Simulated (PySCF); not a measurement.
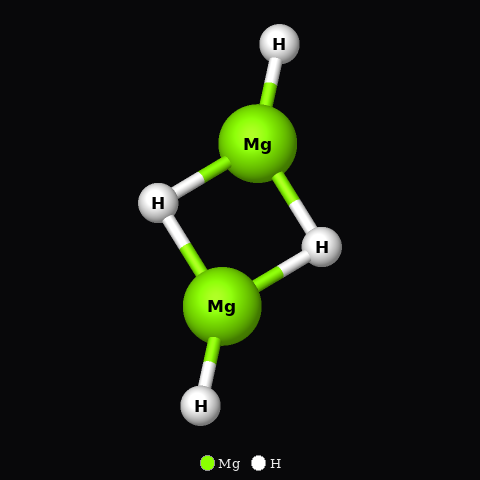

Computed geometry: PBE0/def2-TZVP optimisation. Level of theory: RKS-based PBE0, Mg def2-TZVP, H def2-TZVP; non-relativistic; density fitting (PySCF 2.14.0).

Computed properties:

The species is Mg₂H₄.
- dipole moment: 0.00 D
- HOMO energy (Kohn–Sham orbital): −7.41 eV
- LUMO energy (Kohn–Sham orbital): −1.64 eV
- HOMO–LUMO gap: 5.77 eV
- mean static polarisability: 61.3 bohr³

The PySCF run behind this (6 atoms in its input) took 27 s on 2 threads of Arm Neoverse V1. The host was shared, so the time is rough.
